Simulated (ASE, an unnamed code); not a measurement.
**Rock-salt NbC, an end member of the NbC–TaC series (64 atoms): a short ab initio trajectory**

Aim: follow rock-salt NbC, an end member of the NbC–TaC series (64 atoms) for a short time with forces from DFT, then look at structure and electrons in the last frame.

Calculated with the unnamed code; Kohn-Sham DFT, PBE, PAW (set soft_2), plane waves.

## 1. The starting structure

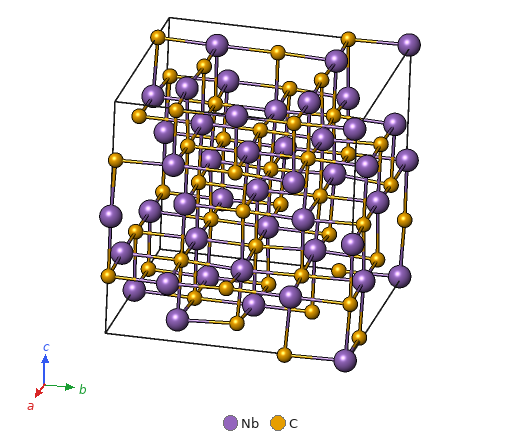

The starting structure, seen slightly off an axis (niobium purple, carbon orange). Some periodic images of atoms are drawn too.

The cell holds 64 atoms: 32 Nb and 32 C. Cell: a = 8.940 Å, b = 8.940 Å, c = 8.940 Å, α = 90.0°, β = 90.0°, γ = 90.0°. It derives from NbC (rock-salt), repeated 2×2×2. Rock-salt NbC, 2 x 2 x 2 conventional cells, 0 of 32 Nb sites given to Ta at random (x = 0.000), lattice by Vegard's rule (a = 4.47 Å); every coordinate displaced by a Gaussian of 0.05 Å.

## 2. Dynamics at 300 K

A Nosé–Hoover thermostat steers the temperature while disturbing the dynamics little. The time step is 1.0 fs.

File input.yaml:

```yaml
crystal:
  lattice:
    - [8.94, 0.0, 0.0]
    - [0.0, 8.94, 0.0]
    - [0.0, 0.0, 8.94]
  atoms:
    - { symbol: Nb, position: [0.00079, 0.9917, 0.00206] }
    - { symbol: C, position: [0.2454, 0.00787, 0.0042] }
    - { symbol: Nb, position: [0.99612, 0.24707, 0.24269] }
    - { symbol: C, position: [0.2452, 0.25739, 0.24955] }
    - { symbol: Nb, position: [0.25506, 0.00743, 0.2574] }
    - { symbol: C, position: [0.99832, 0.00239, 0.24621] }
    - { symbol: Nb, position: [0.25565, 0.25473, 0.00322] }
    - { symbol: C, position: [0.9947, 0.25266, 0.99111] }
    - { symbol: Nb, position: [0.99968, 0.00247, 0.50489] }
    - { symbol: C, position: [0.2541, 0.99407, 0.48944] }
    - { symbol: Nb, position: [0.99693, 0.25083, 0.75486] }
    - { symbol: C, position: [0.25577, 0.2575, 0.75269] }
    - { symbol: Nb, position: [0.24077, 0.99682, 0.74691] }
    - { symbol: C, position: [0.99603, 0.01208, 0.74736] }
    - { symbol: Nb, position: [0.24509, 0.24406, 0.50251] }
    - { symbol: C, position: [0.01191, 0.2456, 0.50925] }
    - { symbol: Nb, position: [0.99185, 0.50168, 0.99492] }
    - { symbol: C, position: [0.25085, 0.50567, 0.00067] }
    - { symbol: Nb, position: [0.99416, 0.75486, 0.24569] }
    - { symbol: C, position: [0.25363, 0.74825, 0.24609] }
    - { symbol: Nb, position: [0.25123, 0.49232, 0.24633] }
    - { symbol: C, position: [0.99997, 0.48979, 0.25312] }
    - { symbol: Nb, position: [0.24993, 0.7473, 0.9934] }
    - { symbol: C, position: [0.0029, 0.74149, 0.99702] }
    - { symbol: Nb, position: [0.00849, 0.50081, 0.50126] }
    - { symbol: C, position: [0.24273, 0.49476, 0.4935] }
    - { symbol: Nb, position: [0.00323, 0.75009, 0.74334] }
    - { symbol: C, position: [0.25125, 0.74512, 0.75827] }
    - { symbol: Nb, position: [0.25275, 0.50721, 0.74933] }
    - { symbol: C, position: [0.99811, 0.50711, 0.7542] }
    - { symbol: Nb, position: [0.2425, 0.75792, 0.50433] }
    - { symbol: C, position: [0.00462, 0.76089, 0.50465] }
    - { symbol: Nb, position: [0.49837, 0.00623, 0.00525] }
    - { symbol: C, position: [0.74071, 0.99174, 0.00631] }
    - { symbol: Nb, position: [0.49388, 0.25317, 0.25542] }
    - { symbol: C, position: [0.74913, 0.24748, 0.2546] }
    - { symbol: Nb, position: [0.74508, 0.00089, 0.25383] }
    - { symbol: C, position: [0.49453, 0.00139, 0.25524] }
    - { symbol: Nb, position: [0.7492, 0.24148, 0.99647] }
    - { symbol: C, position: [0.49501, 0.25554, 0.99987] }
    - { symbol: Nb, position: [0.49774, 0.99363, 0.50331] }
    - { symbol: C, position: [0.75247, 0.99206, 0.49956] }
    - { symbol: Nb, position: [0.4944, 0.25678, 0.75257] }
    - { symbol: C, position: [0.75035, 0.25529, 0.7482] }
    - { symbol: Nb, position: [0.74122, 0.99467, 0.74688] }
    - { symbol: C, position: [0.49935, 0.99713, 0.75485] }
    - { symbol: Nb, position: [0.74899, 0.25285, 0.49728] }
    - { symbol: C, position: [0.5023, 0.25377, 0.50146] }
    - { symbol: Nb, position: [0.50868, 0.50222, 0.00471] }
    - { symbol: C, position: [0.74102, 0.48527, 0.0075] }
    - { symbol: Nb, position: [0.50317, 0.74432, 0.26806] }
    - { symbol: C, position: [0.74579, 0.74502, 0.2465] }
    - { symbol: Nb, position: [0.74975, 0.49947, 0.24165] }
    - { symbol: C, position: [0.50234, 0.50027, 0.25636] }
    - { symbol: Nb, position: [0.74758, 0.74732, 0.99533] }
    - { symbol: C, position: [0.49941, 0.74183, 0.00029] }
    - { symbol: Nb, position: [0.5023, 0.49758, 0.49799] }
    - { symbol: C, position: [0.74754, 0.49309, 0.49615] }
    - { symbol: Nb, position: [0.49934, 0.75722, 0.74668] }
    - { symbol: C, position: [0.74869, 0.75263, 0.75438] }
    - { symbol: Nb, position: [0.76076, 0.50755, 0.75688] }
    - { symbol: C, position: [0.50018, 0.49844, 0.75583] }
    - { symbol: Nb, position: [0.7574, 0.74431, 0.49249] }
    - { symbol: C, position: [0.49029, 0.75464, 0.49905] }
kpoints:
  mp_grid: { grid: [1, 1, 1] }
hamiltonian:
  xc: pbe
scf:
  occupations: { method: fermi_dirac, width: 0.025 }
output:
  forces: true
md:
  timestep: 1.0
  n_steps: 53
  ensemble: nvt_nose_hoover
  temperature: 300
  initial_velocities: maxwell_boltzmann
  seed: 9393
```

The run is started by

```bash
dft run input.yaml --threads 8 --pin off --max-ram 15872MiB --backend cpu --events-out ev --progress --plain --runs-dir out
```

Numbers of over 12 decimals in the logs are rounded to 6 here.

The log of the run:

```text
Warning: md: disabling space-group detection — thermal motion breaks the input geometry's symmetry, so no spatial operation reduces the k-mesh or symmetrises the density; time reversal is kept, so that k and −k are solved as one point where they differ and the mesh holds both, and exact exchange and, on two spinor components, a DFT+U term hold to it where the run has them: [...]
Engine: dft, aarch64-unknown-linux-gnu
Pseudopotentials: kind: paw
Pseudopotential: Nb, paw, valence charge 13, recommended cutoff 420 eV (normal), Nb.paw
Pseudopotential: C, paw, valence charge 4, recommended cutoff 420 eV (normal), C.paw
[... 5 lines on functional and potentials left out ...]
Crystal: 64 atoms, lattice volume = 714.517 Å³
Basis set: ecut = 420 eV, 13949 PW (Γ), exchange–correlation on 120×120×120 points (8 copies of the dense FFT grid, shifted against one another)
Bands: 336, of which v1, the nominal top of the filled ones, is band 272 counted from 1 (271 counted from 0)
Symmetry: 1 space group operations
k-points: 1
[... 5 lines on functional and potentials left out ...]
Initial density: superposition of atomic densities (neutral atoms: chi_scale 0, normalization atom), corrected by the library's trained network
Initial wavefunctions: pseudopotential atomic-orbital guess
Functional: x = pbe(κ = 0.804, μ = 0.219515), c = pbe(β = 0.066725)
SCF iter   1: F=—  HF=-153728.273034 eV  |F-HF|=—  |Δ(HF+E_count)|=         —  Δρ=1.10e-2  dr2=9.93e-1  ethr=1.77e-3  ⟨swp⟩=5.0  Hψ=1221  notcnv=0  defer=26
preconditioner: auto → Kerker (q_TF=auto, 2.607 Å⁻¹)  [metal: Δε(μ)=0.022 eV  Ē_g=7.475 eV  σ=0.025 eV  W_gap=0.22  n_scr=202 (ndim 8)  ℏωp=23.6 eV  f_vac=0.000  D(μ)=52.78/eV (n_scr^D=618)]
SCF iter   2: F=—  HF=-153728.108886 eV  |F-HF|=—  |Δ(HF+E_count)|=   1.64e-1  Δρ=5.37e-3  dr2=2.21e-1  ethr=1.83e-4  ⟨swp⟩=2.0  Hψ=406  notcnv=0  defer=36
SCF iter   3: F=—  HF=-153728.058743 eV  |F-HF|=—  |Δ(HF+E_count)|=   5.01e-2  Δρ=1.12e-3  dr2=1.07e-2  ethr=4.06e-5  ⟨swp⟩=2.0  Hψ=457  notcnv=0  defer=36
SCF iter   4: F=—  HF=-153728.057138 eV  |F-HF|=—  |Δ(HF+E_count)|=   1.61e-3  Δρ=2.82e-4  dr2=7.42e-4  ethr=1.96e-6  ⟨swp⟩=2.0  Hψ=430  notcnv=0  defer=36
SCF iter   5: F=—  HF=-153728.057017 eV  |F-HF|=—  |Δ(HF+E_count)|=   1.20e-4  Δρ=7.07e-5  dr2=6.78e-5  ethr=1.36e-7  ⟨swp⟩=2.0  Hψ=440  notcnv=0  defer=36
SCF iter   6: F=—  HF=-153728.057878 eV  |F-HF|=—  |Δ(HF+E_count)|=   8.61e-4  Δρ=1.78e-5  dr2=4.88e-6  ethr=1.25e-8  ⟨swp⟩=2.0  Hψ=445  notcnv=0  defer=36
SCF iter   7: F=—  HF=-153728.057452 eV  |F-HF|=—  |Δ(HF+E_count)|=   4.26e-4  Δρ=6.07e-6  dr2=4.26e-7  ethr=8.97e-10  ⟨swp⟩=2.0  Hψ=376  notcnv=0  defer=36
SCF iter   8: F=-153728.057452 eV  HF=-153728.057452 eV  |F-HF|=1.51e-8  |Δ(HF+E_count)|=   6.30e-8  Δρ=1.06e-6  dr2=2.06e-8  ethr=1.18e-11  ⟨swp⟩=4.0  Hψ=983  notcnv=0
SCF 1 converged in 8 iterations: F = -153728.057452 eV  dr2 = 2.06e-8
  greatest PAW one-centre occupation: 0.998 electrons in one spin orbital (limit 2), on the Nb atom at site 22 (counted from 0), in its partial waves of l = 0
md step     0: t =     0.00 fs  T =   300.0 K  F+E_penalty+E_count = -153728.05745192 eV  E_kin = 2.443014 eV  conserved = -153725.61443794 eV  (8 SCF iters)
[...]
md step     1: t =     1.00 fs  T =   297.2 K  F+E_penalty+E_count = -153728.03415113 eV  E_kin = 2.419860 eV  conserved = -153725.61429202 eV  (6 SCF iters)
[...]
md step     2: t =     2.00 fs  T =   295.4 K  F+E_penalty+E_count = -153728.01974123 eV  E_kin = 2.405575 eV  conserved = -153725.61417194 eV  (6 SCF iters)
md step     3: t =     3.00 fs  T =   295.0 K  F+E_penalty+E_count = -153728.01610051 eV  E_kin = 2.402029 eV  conserved = -153725.61408939 eV  (6 SCF iters)
md step     4: t =     4.00 fs  T =   296.0 K  F+E_penalty+E_count = -153728.02451647 eV  E_kin = 2.410501 eV  conserved = -153725.61405307 eV  (6 SCF iters)
md step     5: t =     5.00 fs  T =   298.6 K  F+E_penalty+E_count = -153728.04555038 eV  E_kin = 2.431545 eV  conserved = -153725.61406874 eV  (3 SCF iters)
md step     6: t =     6.00 fs  T =   302.7 K  F+E_penalty+E_count = -153728.07895167 eV  E_kin = 2.464905 eV  conserved = -153725.61413822 eV  (4 SCF iters)
md step     7: t =     7.00 fs  T =   308.2 K  F+E_penalty+E_count = -153728.12363759 eV  E_kin = 2.509496 eV  conserved = -153725.61425701 eV  (3 SCF iters)
md step     8: t =     8.00 fs  T =   314.8 K  F+E_penalty+E_count = -153728.17774599 eV  E_kin = 2.563455 eV  conserved = -153725.61441689 eV  (3 SCF iters)
md step     9: t =     9.00 fs  T =   322.3 K  F+E_penalty+E_count = -153728.23875840 eV  E_kin = 2.624264 eV  conserved = -153725.61460611 eV  (3 SCF iters)
md step    10: t =    10.00 fs  T =   330.2 K  F+E_penalty+E_count = -153728.30367868 eV  E_kin = 2.688925 eV  conserved = -153725.61481036 eV  (6 SCF iters)
md step    11: t =    11.00 fs  T =   338.2 K  F+E_penalty+E_count = -153728.36924759 eV  E_kin = 2.754176 eV  conserved = -153725.61501656 eV  (3 SCF iters)
md step    12: t =    12.00 fs  T =   345.9 K  F+E_penalty+E_count = -153728.43217089 eV  E_kin = 2.816721 eV  conserved = -153725.61520947 eV  (3 SCF iters)
md step    13: t =    13.00 fs  T =   352.9 K  F+E_penalty+E_count = -153728.48934161 eV  E_kin = 2.873449 eV  conserved = -153725.61537606 eV  (3 SCF iters)
md step    14: t =    14.00 fs  T =   358.8 K  F+E_penalty+E_count = -153728.53803943 eV  E_kin = 2.921631 eV  conserved = -153725.61550856 eV  (3 SCF iters)
md step    15: t =    15.00 fs  T =   363.4 K  F+E_penalty+E_count = -153728.57609602 eV  E_kin = 2.959093 eV  conserved = -153725.61559902 eV  (3 SCF iters)
md step    16: t =    16.00 fs  T =   366.5 K  F+E_penalty+E_count = -153728.60201741 eV  E_kin = 2.984335 eV  conserved = -153725.61564185 eV  (3 SCF iters)
md step    17: t =    17.00 fs  T =   368.0 K  F+E_penalty+E_count = -153728.61505891 eV  E_kin = 2.996611 eV  conserved = -153725.61563418 eV  (3 SCF iters)
md step    18: t =    18.00 fs  T =   367.9 K  F+E_penalty+E_count = -153728.61525052 eV  E_kin = 2.995948 eV  conserved = -153725.61557704 eV  (3 SCF iters)
md step    19: t =    19.00 fs  T =   366.3 K  F+E_penalty+E_count = -153728.60337514 eV  E_kin = 2.983127 eV  conserved = -153725.61547734 eV  (3 SCF iters)
md step    20: t =    20.00 fs  T =   363.4 K  F+E_penalty+E_count = -153728.58090234 eV  E_kin = 2.959617 eV  conserved = -153725.61534156 eV  (6 SCF iters)
md step    21: t =    21.00 fs  T =   359.5 K  F+E_penalty+E_count = -153728.54988219 eV  E_kin = 2.927471 eV  conserved = -153725.61517844 eV  (3 SCF iters)
md step    22: t =    22.00 fs  T =   354.8 K  F+E_penalty+E_count = -153728.51280851 eV  E_kin = 2.889186 eV  conserved = -153725.61499863 eV  (3 SCF iters)
md step    23: t =    23.00 fs  T =   349.7 K  F+E_penalty+E_count = -153728.47245808 eV  E_kin = 2.847543 eV  conserved = -153725.61481200 eV  (3 SCF iters)
[...]
md step    46: t =    46.00 fs  T =   334.3 K  F+E_penalty+E_count = -153728.40198044 eV  E_kin = 2.722066 eV  conserved = -153725.61524041 eV  (3 SCF iters)
md step    47: t =    47.00 fs  T =   327.8 K  F+E_penalty+E_count = -153728.35291065 eV  E_kin = 2.669732 eV  conserved = -153725.61516681 eV  (3 SCF iters)
md step    48: t =    48.00 fs  T =   320.8 K  F+E_penalty+E_count = -153728.29853384 eV  E_kin = 2.612112 eV  conserved = -153725.61507796 eV  (3 SCF iters)
md step    49: t =    49.00 fs  T =   313.2 K  F+E_penalty+E_count = -153728.24033860 eV  E_kin = 2.550712 eV  conserved = -153725.61497683 eV  (3 SCF iters)
md step    50: t =    50.00 fs  T =   305.4 K  F+E_penalty+E_count = -153728.18003178 eV  E_kin = 2.487255 eV  conserved = -153725.61486520 eV  (6 SCF iters)
md step    51: t =    51.00 fs  T =   297.6 K  F+E_penalty+E_count = -153728.11949485 eV  E_kin = 2.423635 eV  conserved = -153725.61474658 eV  (3 SCF iters)
md step    52: t =    52.00 fs  T =   290.0 K  F+E_penalty+E_count = -153728.06072305 eV  E_kin = 2.361854 eV  conserved = -153725.61462609 eV  (3 SCF iters)
[...]
md step    53: t =    53.00 fs  T =   282.9 K  F+E_penalty+E_count = -153728.00574742 eV  E_kin = 2.303948 eV  conserved = -153725.61450752 eV  (6 SCF iters)
SCF converged after 6 iterations
Free energy (F): -153728.005747 eV
Harris-Foulkes:  -153728.005747 eV  (|F-HF|=2.43e-8)
Internal energy: -153727.908348 eV  (E = F + TS)
E sigma→0 (E₀):  -153727.957048 eV
Entropy (-TS):   -0.097399 eV (-1.522 meV/atom)
Fermi energy:    19.310447 eV
--- Per-component energies (eV) ---
  E_band       = -1067.957848
  E_kinetic    = 15535.243744
  E_local      = -22579.562139  (includes V_loc(G=0)·N_el)
  E_nonlocal   = 4593.870705
  E_hartree    = 6888.862692
  E_xc         = -7209.578163
  E_vxc        = -8794.453496  (∫ρ·V_xc dr)
  E_paw        = -101483.990403  (= ΣΔE_a)
  E_vpaw       = -3600.781090  (= ΣTr[D̂ρ^β])
  E_aug_tail   = 0.000428  (compensation charges beyond the density's cutoff)
  E_ewald      = -49472.755213
  E_smearing   = -0.097399  (= −TS)
  E_closure    = -0.000000  (closes the sum)
  Σ components = -153728.005747   (vs F -153728.005747, Δ=0.00e0)
--- Forces (eV/Å), atoms counted from 1 ---
  atom   1  Nb    -1.19408136    -0.85560467    -0.81126441
  atom   2  C      0.11578438     0.61153583    -1.78045850
  atom   3  Nb     0.12700605     0.31807045     0.24979482
  atom   4  C     -0.31515611    -0.57784187     0.82546292
  atom   5  Nb    -0.13440062     0.66706529     1.62208672
  atom   6  C     -0.13394425    -0.45659662    -0.51033808
  atom   7  Nb     0.40653243    -0.48560548     0.98410556
  atom   8  C      0.31013168    -0.74038262     1.84868072
  atom   9  Nb    -0.44507574    -0.17993056     0.63188013
  atom  10  C      0.24081011     0.03445475     0.69111945
  atom  11  Nb     0.07971259     0.69858569    -0.47335368
  atom  12  C     -0.46477042    -0.24788271    -0.01810396
  atom  13  Nb     0.15628090    -0.77350099    -0.91603036
  atom  14  C      0.24241252    -1.03426992     0.15102811
[...]
atom  63  Nb    -0.56384484     0.54196633     0.30170816
  atom  64  C      0.03226379     0.29855681     0.11772160
  max |Σ_I F_I| component: 3.37e-5 eV/Å
--- MD trajectory: 53 steps, t = 0.0 → 53.0 fs ---
  final state: T = 282.9 K   F+E_penalty+E_count = -153728.00574742 eV   E_kin = 2.303948 eV
  conserved energy: peak-to-peak 1.589e-3 eV (2.482e-5 eV/atom) over 53.0 fs
```

Run time: 89 s. Hardware: 8 threads of Arm Neoverse V2, shared host; peak memory 1.1 GiB; 11 min of CPU time.

The program notes that it switched symmetry off.

Rows from the run:

| time (fs) | T (K) | potential (meV/atom) | conserved (meV/atom) |
| --- | --- | --- | --- |
| 0.0 | 300 | 0.0 | 0.00 |
| 4.0 | 296 | 0.5 | 0.01 |
| 7.0 | 308 | -1.0 | 0.00 |
| 11.0 | 338 | -4.9 | -0.01 |
| 14.0 | 359 | -7.5 | -0.02 |
| 18.0 | 368 | -8.7 | -0.02 |
| 21.0 | 359 | -7.7 | -0.01 |
| 25.0 | 340 | -5.2 | 0.00 |
| 28.0 | 330 | -4.0 | 0.00 |
| 32.0 | 332 | -4.4 | 0.00 |
| 35.0 | 341 | -5.8 | -0.01 |
| 39.0 | 352 | -7.3 | -0.01 |
| 42.0 | 351 | -7.3 | -0.01 |
| 46.0 | 334 | -5.4 | -0.01 |
| 49.0 | 313 | -2.9 | -0.01 |
| 53.0 | 283 | 0.8 | 0.00 |

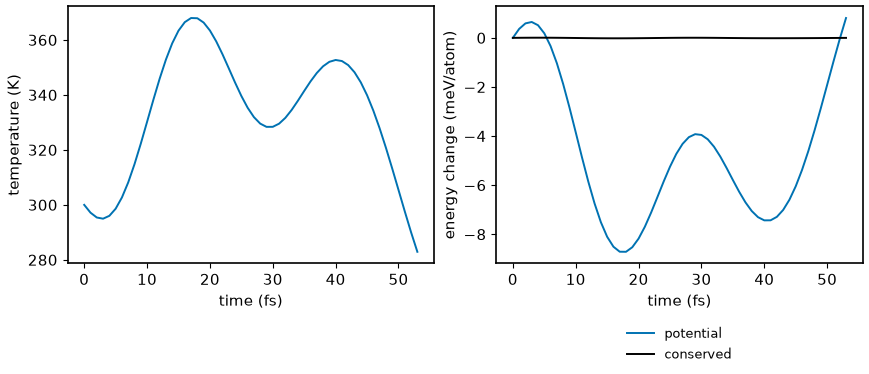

Temperature and energies against time.

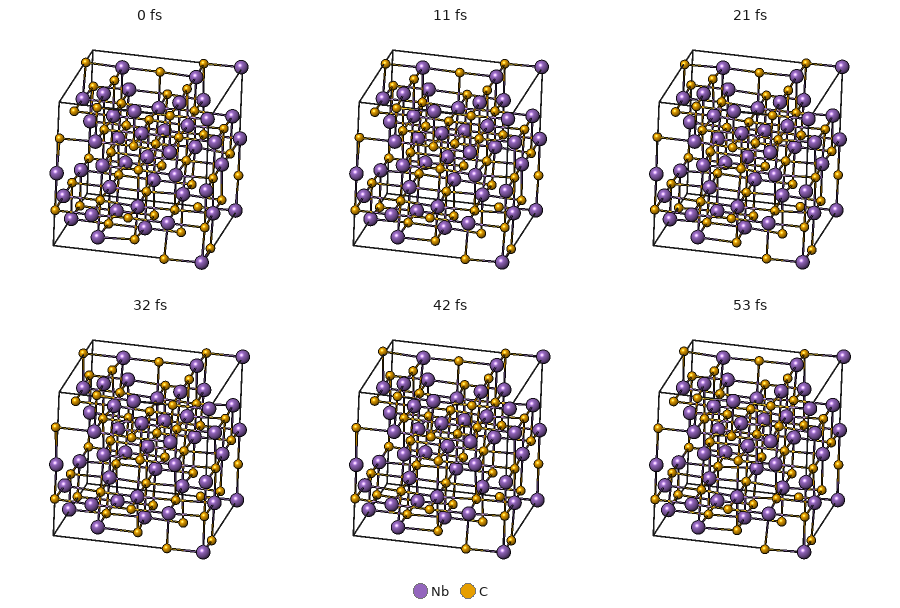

6 frames of the run.

Mean square displacement from the first frame to the last: Nb 0.018 Å², C 0.0091 Å².

The mean square displacement by time lag:

| time lag (fs) | C (Å²) | Nb (Å²) |
| --- | --- | --- |
| 1.0 | 7.5e-5 | 8.3e-6 |
| 3.0 | 6.7e-4 | 7.5e-5 |
| 5.0 | 0.00184 | 2.1e-4 |
| 7.0 | 0.00354 | 4.1e-4 |
| 8.0 | 0.00456 | 5.4e-4 |
| 10.0 | 0.00691 | 8.4e-4 |
| 12.0 | 0.00954 | 0.00121 |
| 15.0 | 0.0138 | 0.00189 |
| 17.0 | 0.0166 | 0.00241 |
| 19.0 | 0.0193 | 0.00300 |
| 20.0 | 0.0205 | 0.00331 |
| 22.0 | 0.0227 | 0.00397 |
| 24.0 | 0.0245 | 0.00469 |
| 27.0 | 0.0262 | 0.00585 |

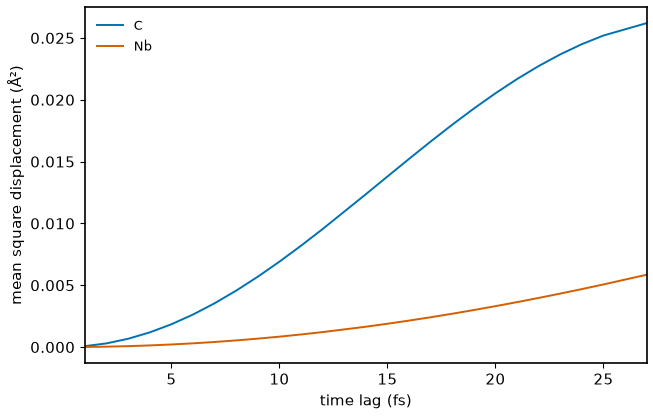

Mean square displacement against time lag.

Over the second half of 53 fs the temperature averages 331 K with swings of 19 K r.m.s. The conserved energy stays within 0.025 meV/atom, peak to peak. From first frame to last Nb has the largest mean square displacement, 0.018 Å² at the end; the farthest move is 0.26 Å. The run spans 0.05 ps, too short for its means to be equilibrium values.

(Part 1 of 2 ends here.)

[Logs are printed without paths, hosts, clocks, repeated set-up lines and the standing remarks that a program may print on its own settings, such as how far it seeks lower states.]

[Hosts, paths, dates, database ids (printed as entryN), source tags and the programs' standing remarks are cut or masked in the printed files.]
